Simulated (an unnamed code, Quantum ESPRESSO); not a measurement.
# Ballistic transmission: vacuum gap of 4.0 Å between two Al(100) faces, part 2 of 4

Aim: the zero-bias transmission with pwcond for this junction: vacuum gap of 4.0 Å between two Al(100) faces.

Quantum ESPRESSO 7.5; plane-wave DFT, PBE, GBRV ultrasoft pseudopotentials; cross-check by the unnamed code with PAW datasets.

So far. Step 2 (Ground state): The run needed 19 iterations to bring the estimated error under 1e-07 Ry; the largest force on any atom, held or free, is 0.24 eV/Å.

### Step 3. Transmission with pwcond.x

Level of this step: transmission by pwcond, lead and junction from one cell; plane-wave DFT, PBE, GBRV ultrasoft pseudopotentials (Quantum ESPRESSO).

prefixt takes both regions from one run: the lead from 0 to bdl, the scattering region from bdl to bds (units of alat). ikind = 1 puts the same lead on both sides. The program's T_tot counts both spins in a run without spin; the tables below give T per spin.

The input, cond.in:

```
&inputcond
  outdir = './out'
  prefixt = 'scf'
  tran_file = 'cond.dat'
  bdl = 2.8284271247
  bds = 9.1783860409
  ikind = 1
  ewind = 4.0
  epsproj = 1e-05
  nz1 = 7
  energy0 = 0.4
  denergy = -0.4
/
28
  0.00000000 0.00000000 0.00694444
  0.00000000 0.08333333 0.02777778
  0.00000000 0.16666667 0.02777778
  0.00000000 0.25000000 0.02777778
  0.00000000 0.33333333 0.02777778
  0.00000000 0.41666667 0.02777778
  0.00000000 0.50000000 0.01388889
  0.08333333 0.08333333 0.02777778
  0.08333333 0.16666667 0.05555556
  0.08333333 0.25000000 0.05555556
  0.08333333 0.33333333 0.05555556
  0.08333333 0.41666667 0.05555556
  0.08333333 0.50000000 0.02777778
  0.16666667 0.16666667 0.02777778
  0.16666667 0.25000000 0.05555556
  0.16666667 0.33333333 0.05555556
  0.16666667 0.41666667 0.05555556
  0.16666667 0.50000000 0.02777778
  0.25000000 0.25000000 0.02777778
  0.25000000 0.33333333 0.05555556
  0.25000000 0.41666667 0.05555556
  0.25000000 0.50000000 0.02777778
  0.33333333 0.33333333 0.02777778
  0.33333333 0.41666667 0.05555556
  0.33333333 0.50000000 0.02777778
  0.41666667 0.41666667 0.02777778
  0.41666667 0.50000000 0.02777778
  0.50000000 0.50000000 0.00694444
3
```

Launch:

```sh
$ OMP_NUM_THREADS=1 mpirun -n 2 pwcond.x -in cond.in > cond.out
```

Log:

```text
[banner, memory and clock lines left out]
Program PWCOND v.7.5 starts

          URL

     ./out/scf.save/

     IMPORTANT: XC functional enforced from input :
     Exchange-correlation= PBE
                           (   1   4   3   4   0   0   0)
     Any further DFT definition will be discarded
     Please, verify this is what you really want

     Reading collected, re-writing distributed wavefunctions

===== INPUT FILE containing all the regions =====

     GEOMETRY:

     lattice parameter (alat)  =       5.3984  a.u.
     the volume                =    1443.9828 (a.u.)^3
     the cross section         =      29.1427 (a.u.)^2
     l of the unit cell        =       9.1784 (alat)
     number of atoms/cell      =           12
     number of atomic types    =            1

     crystal axes: (cart. coord. in units of alat)
               a(1) = (  1.0000  0.0000  0.0000 )
               a(2) = (  0.0000  1.0000  0.0000 )
               a(3) = (  0.0000  0.0000  9.1784 )

   Cartesian axes

     site n.     atom                  positions (alat units)
          1        Al     tau(  1)=(  0.0000  0.0000  9.1784  )
          2        Al     tau(  2)=(  0.5000  0.5000  0.7071  )
          3        Al     tau(  3)=(  0.0000  0.0000  1.4142  )
          4        Al     tau(  4)=(  0.5000  0.5000  2.1213  )
          5        Al     tau(  5)=(  0.0000  0.0000  2.8284  )
          6        Al     tau(  6)=(  0.5000  0.5000  3.5355  )
          7        Al     tau(  7)=(  0.0000  0.0000  4.9357  )
          8        Al     tau(  8)=(  0.5000  0.5000  5.6429  )
          9        Al     tau(  9)=(  0.0000  0.0000  6.3500  )
         10        Al     tau( 10)=(  0.5000  0.5000  7.0571  )
         11        Al     tau( 11)=(  0.0000  0.0000  7.7642  )
         12        Al     tau( 12)=(  0.5000  0.5000  8.4713  )

     nr1s                      =           24
     nr2s                      =           24
     nr3s                      =          200
     nr1sx                     =           24
     nr2sx                     =           24
     nr3sx                     =          200
     nr1                       =           25
     nr2                       =           25
     nr3                       =          225
     nr1x                      =           25
     nr2x                      =           25
     nr3x                      =          225

 _______________________________
  Radii of nonlocal spheres:

     type       ibeta     ang. mom.          radius (alat units)
       Al         1         0                    0.3554
       Al         2         1                    0.3554
       Al         3         2                    0.3554
----- General information -----

--- T calc. with identical leads (ikind=1) ---

     nrx                       =           24
     nry                       =           24
     nz1                       =            7

     energy0               =         4.0E-01
     denergy               =        -4.0E-01
     nenergy               =          3
     ecut2d                =         4.0E+01
     ewind                 =         4.0E+00
     epsproj               =         1.0E-05

     number of k_|| points=   28
                       cryst. coord.
        k(    1) = (   0.0000000   0.0000000), wk =   0.0069444
        k(    2) = (   0.0000000   0.0833333), wk =   0.0277778
        k(    3) = (   0.0000000   0.1666667), wk =   0.0277778
        k(    4) = (   0.0000000   0.2500000), wk =   0.0277778
        k(    5) = (   0.0000000   0.3333333), wk =   0.0277778
        k(    6) = (   0.0000000   0.4166667), wk =   0.0277778
        k(    7) = (   0.0000000   0.5000000), wk =   0.0138889
        k(    8) = (   0.0833333   0.0833333), wk =   0.0277778
        k(    9) = (   0.0833333   0.1666667), wk =   0.0555556
        k(   10) = (   0.0833333   0.2500000), wk =   0.0555556
        k(   11) = (   0.0833333   0.3333333), wk =   0.0555556
        k(   12) = (   0.0833333   0.4166667), wk =   0.0555556
        k(   13) = (   0.0833333   0.5000000), wk =   0.0277778
        k(   14) = (   0.1666667   0.1666667), wk =   0.0277778
        k(   15) = (   0.1666667   0.2500000), wk =   0.0555556
        k(   16) = (   0.1666667   0.3333333), wk =   0.0555556
        k(   17) = (   0.1666667   0.4166667), wk =   0.0555556
        k(   18) = (   0.1666667   0.5000000), wk =   0.0277778
        k(   19) = (   0.2500000   0.2500000), wk =   0.0277778
        k(   20) = (   0.2500000   0.3333333), wk =   0.0555556
        k(   21) = (   0.2500000   0.4166667), wk =   0.0555556
        k(   22) = (   0.2500000   0.5000000), wk =   0.0277778
        k(   23) = (   0.3333333   0.3333333), wk =   0.0277778
        k(   24) = (   0.3333333   0.4166667), wk =   0.0555556
        k(   25) = (   0.3333333   0.5000000), wk =   0.0277778
        k(   26) = (   0.4166667   0.4166667), wk =   0.0277778
        k(   27) = (   0.4166667   0.5000000), wk =   0.0277778
        k(   28) = (   0.5000000   0.5000000), wk =   0.0069444
----- Information about left/right lead -----

     nocros                   =            9
     noins                    =           27
     norb                     =           45
     norbf                    =           81
     nrz                      =           62

      iorb      type   ibeta   ang. mom.   m       position (alat)
        1        1       1        0        1   taunew(   1)=(  0.0000  0.0000  0.0000)
        2        1       2        1        1   taunew(   2)=(  0.0000  0.0000  0.0000)
        3        1       2        1        2   taunew(   3)=(  0.0000  0.0000  0.0000)
        4        1       2        1        3   taunew(   4)=(  0.0000  0.0000  0.0000)
        5        1       3        2        1   taunew(   5)=(  0.0000  0.0000  0.0000)
        6        1       3        2        2   taunew(   6)=(  0.0000  0.0000  0.0000)
        7        1       3        2        3   taunew(   7)=(  0.0000  0.0000  0.0000)
        8        1       3        2        4   taunew(   8)=(  0.0000  0.0000  0.0000)
        9        1       3        2        5   taunew(   9)=(  0.0000  0.0000  0.0000)
       10        1       1        0        1   taunew(  10)=(  0.5000  0.5000  0.7071)
       11        1       2        1        1   taunew(  11)=(  0.5000  0.5000  0.7071)
       12        1       2        1        2   taunew(  12)=(  0.5000  0.5000  0.7071)
       13        1       2        1        3   taunew(  13)=(  0.5000  0.5000  0.7071)
       14        1       3        2        1   taunew(  14)=(  0.5000  0.5000  0.7071)
       15        1       3        2        2   taunew(  15)=(  0.5000  0.5000  0.7071)
[...]
57        1       2        1        2   taunew(  57)=(  0.0000  0.0000  4.9357)
       58        1       2        1        3   taunew(  58)=(  0.0000  0.0000  4.9357)
       59        1       3        2        1   taunew(  59)=(  0.0000  0.0000  4.9357)
       60        1       3        2        2   taunew(  60)=(  0.0000  0.0000  4.9357)
       61        1       3        2        3   taunew(  61)=(  0.0000  0.0000  4.9357)
       62        1       3        2        4   taunew(  62)=(  0.0000  0.0000  4.9357)
       63        1       3        2        5   taunew(  63)=(  0.0000  0.0000  4.9357)
       64        1       1        0        1   taunew(  64)=(  0.5000  0.5000  5.6429)
       65        1       2        1        1   taunew(  65)=(  0.5000  0.5000  5.6429)
       66        1       2        1        2   taunew(  66)=(  0.5000  0.5000  5.6429)
       67        1       2        1        3   taunew(  67)=(  0.5000  0.5000  5.6429)
       68        1       3        2        1   taunew(  68)=(  0.5000  0.5000  5.6429)
       69        1       3        2        2   taunew(  69)=(  0.5000  0.5000  5.6429)
       70        1       3        2        3   taunew(  70)=(  0.5000  0.5000  5.6429)
       71        1       3        2        4   taunew(  71)=(  0.5000  0.5000  5.6429)
       72        1       3        2        5   taunew(  72)=(  0.5000  0.5000  5.6429)
       73        1       1        0        1   taunew(  73)=(  0.0000  0.0000  6.3500)
       74        1       2        1        1   taunew(  74)=(  0.0000  0.0000  6.3500)
       75        1       2        1        2   taunew(  75)=(  0.0000  0.0000  6.3500)
       76        1       2        1        3   taunew(  76)=(  0.0000  0.0000  6.3500)
       77        1       3        2        1   taunew(  77)=(  0.0000  0.0000  6.3500)
       78        1       3        2        2   taunew(  78)=(  0.0000  0.0000  6.3500)
       79        1       3        2        3   taunew(  79)=(  0.0000  0.0000  6.3500)
       80        1       3        2        4   taunew(  80)=(  0.0000  0.0000  6.3500)
       81        1       3        2        5   taunew(  81)=(  0.0000  0.0000  6.3500)
 ngper, shell number =           97          16
 ngper, n2d =           97          54
---  E-Ef =    0.4000000  k =    0.0000000   0.0000000
---  ie =          1  ik =          1
 Nchannels of the left tip =            1
 Right moving states:
   k1(2pi/a)   k2(2pi/a)   E-Ef (eV)
   0.2793783  -0.0000025   0.4000000
 Left moving states:
   k1(2pi/a)   k2(2pi/a)   E-Ef (eV)
  -0.2793783  -0.0000025   0.4000000

 to transmit
 Band j to band i transmissions and reflections:
    j         i     |T_ij|^2    |R_ij|^2

    1 -->     1     0.48619     0.51381
   Total T_j, R_j =    0.48619  0.51381

E-Ef(ev), T(x2 spins) =    0.4000000   0.9723727
---  E-Ef =    0.0000000  k =    0.0000000   0.0000000
---  ie =          2  ik =          1
 Nchannels of the left tip =            1
 Right moving states:
   k1(2pi/a)   k2(2pi/a)   E-Ef (eV)
   0.2362262  -0.0000025   0.0000000
 Left moving states:
   k1(2pi/a)   k2(2pi/a)   E-Ef (eV)
  -0.2362262  -0.0000025   0.0000000

 to transmit
 Band j to band i transmissions and reflections:
    j         i     |T_ij|^2    |R_ij|^2

    1 -->     1     0.41799     0.58201
   Total T_j, R_j =    0.41799  0.58201

E-Ef(ev), T(x2 spins) =    0.0000000   0.8359756
---  E-Ef =   -0.4000000  k =    0.0000000   0.0000000
---  ie =          3  ik =          1
 Nchannels of the left tip =            1
 Right moving states:
   k1(2pi/a)   k2(2pi/a)   E-Ef (eV)
   0.1915258  -0.0000026  -0.4000000
 Left moving states:
   k1(2pi/a)   k2(2pi/a)   E-Ef (eV)
  -0.1915258  -0.0000026  -0.4000000

 to transmit
 Band j to band i transmissions and reflections:
    j         i     |T_ij|^2    |R_ij|^2

    1 -->     1     0.34503     0.65497
   Total T_j, R_j =    0.34503  0.65497

E-Ef(ev), T(x2 spins) =   -0.4000000   0.6900604
 ngper, shell number =           95          53
 ngper, n2d =           95          54
[... further energies and points left out ...]
---  E-Ef =    0.4000000  k =    0.5000000   0.5000000
---  ie =          1  ik =         28
 Nchannels of the left tip =            2
 Right moving states:
   k1(2pi/a)   k2(2pi/a)   E-Ef (eV)
   0.2621005  -0.0000042   0.4000000
   0.2621005  -0.0000042   0.4000000
 Left moving states:
   k1(2pi/a)   k2(2pi/a)   E-Ef (eV)
  -0.2621005  -0.0000042   0.4000000
  -0.2621005  -0.0000042   0.4000000

 to transmit
 Band j to band i transmissions and reflections:
    j         i     |T_ij|^2    |R_ij|^2

    1 -->     1     0.01390     0.03928
    1 -->     2     0.00000     0.94682
   Total T_j, R_j =    0.01390  0.98610

    2 -->     1     0.00000     0.94682
    2 -->     2     0.01390     0.03928
   Total T_j, R_j =    0.01390  0.98610

E-Ef(ev), T(x2 spins) =    0.4000000   0.0555891
---  E-Ef =    0.0000000  k =    0.5000000   0.5000000
---  ie =          2  ik =         28
 Nchannels of the left tip =            4
 Right moving states:
   k1(2pi/a)   k2(2pi/a)   E-Ef (eV)
  -0.1104650   0.0000014   0.0000000
  -0.1173506  -0.0000074   0.0000000
   0.1841313  -0.0000043   0.0000000
   0.1841313  -0.0000043   0.0000000
 Left moving states:
   k1(2pi/a)   k2(2pi/a)   E-Ef (eV)
   0.1104650   0.0000014   0.0000000
   0.1173506  -0.0000074   0.0000000
  -0.1841313  -0.0000043   0.0000000
  -0.1841313  -0.0000043   0.0000000

 to transmit
 Band j to band i transmissions and reflections:
    j         i     |T_ij|^2    |R_ij|^2

    1 -->     1     0.00194     0.99806
    1 -->     2     0.00000     0.00000
    1 -->     3     0.00000     0.00000
    1 -->     4     0.00000     0.00000
   Total T_j, R_j =    0.00194  0.99806

    2 -->     1     0.00000     0.00000
    2 -->     2     0.00191     0.99809
    2 -->     3     0.00000     0.00000
    2 -->     4     0.00000     0.00000
   Total T_j, R_j =    0.00191  0.99809

    3 -->     1     0.00000     0.00000
    3 -->     2     0.00000     0.00000
    3 -->     3     0.01048     0.09415
    3 -->     4     0.00000     0.89537
   Total T_j, R_j =    0.01048  0.98952

    4 -->     1     0.00000     0.00000
    4 -->     2     0.00000     0.00000
    4 -->     3     0.00000     0.89537
    4 -->     4     0.01048     0.09415
   Total T_j, R_j =    0.01048  0.98952

E-Ef(ev), T(x2 spins) =    0.0000000   0.0496062
---  E-Ef =   -0.4000000  k =    0.5000000   0.5000000
---  ie =          3  ik =         28
 Nchannels of the left tip =            4
 Right moving states:
   k1(2pi/a)   k2(2pi/a)   E-Ef (eV)
   0.1006518  -0.0000045  -0.4000000
   0.1006518  -0.0000045  -0.4000000
  -0.2479348   0.0000014  -0.4000000
  -0.2522963  -0.0000072  -0.4000000
 Left moving states:
   k1(2pi/a)   k2(2pi/a)   E-Ef (eV)
  -0.1006518  -0.0000045  -0.4000000
  -0.1006518  -0.0000045  -0.4000000
   0.2479348   0.0000014  -0.4000000
   0.2522963  -0.0000072  -0.4000000

 to transmit
 Band j to band i transmissions and reflections:
    j         i     |T_ij|^2    |R_ij|^2

    1 -->     1     0.00798     0.30738
    1 -->     2     0.00000     0.68464
    1 -->     3     0.00000     0.00000
    1 -->     4     0.00000     0.00000
   Total T_j, R_j =    0.00798  0.99202

    2 -->     1     0.00000     0.68464
    2 -->     2     0.00798     0.30738
    2 -->     3     0.00000     0.00000
    2 -->     4     0.00000     0.00000
   Total T_j, R_j =    0.00798  0.99202

    3 -->     1     0.00000     0.00000
    3 -->     2     0.00000     0.00000
    3 -->     3     0.00295     0.99705
    3 -->     4     0.00000     0.00000
   Total T_j, R_j =    0.00295  0.99705

    4 -->     1     0.00000     0.00000
    4 -->     2     0.00000     0.00000
    4 -->     3     0.00000     0.00000
    4 -->     4     0.00282     0.99718
   Total T_j, R_j =    0.00282  0.99718

E-Ef(ev), T(x2 spins) =   -0.4000000   0.0434813
   T_tot     0.40000      0.39742E+00
   T_tot     0.00000      0.32583E+00
   T_tot    -0.40000      0.30009E+00

Note: The following floating-point exceptions are signalling: IEEE_UNDERFLOW_FLAG
Note: The following floating-point exceptions are signalling: IEEE_UNDERFLOW_FLAG
```

Read from the output:

- lead channels at the Fermi level, one spin: 1.562
- transmission at the Fermi level, one spin: 0.1629
- conductance: 0.1629 G₀

Per spin; mean over the k mesh across the current. Open channels, zone mean against energy, zero at the Fermi level:

| energy (eV) | open channels, zone mean |
| --- | --- |
| -0.400 | 1.53 |
| 0.000 | 1.56 |
| 0.400 | 1.52 |

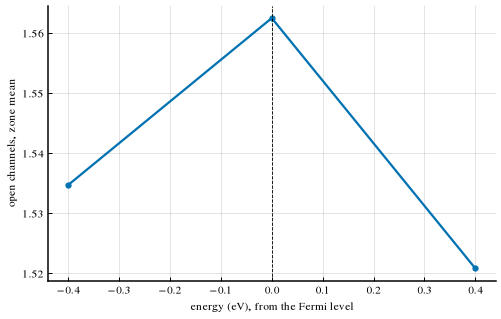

Open channels, zone mean against energy.

Per spin; mean over the k mesh across the current. Table of transmission, zone mean by energy, zero at the Fermi level:

| energy (eV) | transmission, zone mean |
| --- | --- |
| -0.400 | 0.150 |
| 0.000 | 0.163 |
| 0.400 | 0.199 |

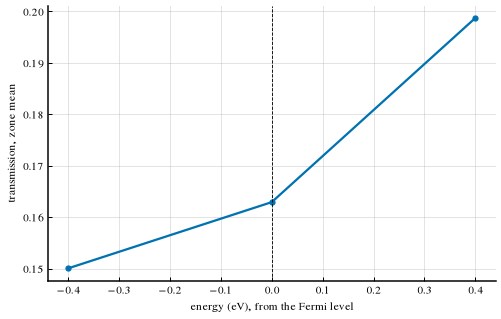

Transmission, zone mean against energy.

At 0.000 eV; k in fractions of b1, b2. Transmission by k point:

| k1 | k2 | weight | t | channels |
| --- | --- | --- | --- | --- |
| 0 | 0 | 0.006944 | 0.418 | 1 |
| 0 | 0.08333 | 0.02778 | 0.3959 | 1 |
| 0 | 0.1667 | 0.02778 | 0.3352 | 1 |
| 0 | 0.25 | 0.02778 | 0.1552 | 2 |
| 0 | 0.3333 | 0.02778 | 0.0122 | 1 |
| 0 | 0.4167 | 0.02778 | 0.01439 | 1 |
| 0 | 0.5 | 0.01389 | 0.2863 | 2 |
| 0.08333 | 0.08333 | 0.02778 | 0.3734 | 1 |
| 0.08333 | 0.1667 | 0.05556 | 0.3094 | 1 |
| 0.08333 | 0.25 | 0.05556 | 0.1204 | 2 |
| 0.08333 | 0.3333 | 0.05556 | 0.009281 | 1 |
| 0.08333 | 0.4167 | 0.05556 | 0.3317 | 2 |
| 0.08333 | 0.5 | 0.02778 | 0.268 | 2 |
| 0.1667 | 0.1667 | 0.02778 | 0.2281 | 1 |
| 0.1667 | 0.25 | 0.05556 | 0.001386 | 1 |
| 0.1667 | 0.3333 | 0.05556 | 0.174 | 1 |
| 0.1667 | 0.4167 | 0.05556 | 0.3039 | 2 |
| 0.1667 | 0.5 | 0.02778 | 0.2193 | 2 |
| 0.25 | 0.25 | 0.02778 | 0.001366 | 1 |
| 0.25 | 0.3333 | 0.05556 | 0.0109 | 1 |
| 0.25 | 0.4167 | 0.05556 | 0.2089 | 2 |
| 0.25 | 0.5 | 0.02778 | 0.1516 | 2 |
| 0.3333 | 0.3333 | 0.02778 | 0.3203 | 2 |
| 0.3333 | 0.4167 | 0.05556 | 0.00218 | 1 |
| 0.3333 | 0.5 | 0.02778 | 0.08807 | 2 |
| 0.4167 | 0.4167 | 0.02778 | 0.07339 | 3 |
| 0.4167 | 0.5 | 0.02778 | 0.03085 | 4 |
| 0.5 | 0.5 | 0.006944 | 0.0248 | 4 |

At no point does T exceed the number of channels.

[end of part 2 of 4]

[Logs are printed without paths, hosts, clocks, repeated set-up lines and the standing remarks that a program may print on its own settings, such as how far it seeks lower states.]

[Hosts, paths, dates, database ids (printed as entryN), source tags and the programs' standing remarks are cut or masked in the printed files.]

[Maps of the electrostatic potential energy from the unnamed code leave out the sawtooth potential of an applied field or a dipole correction, so their vacuum need not be flat; planar profiles and work functions include it.]
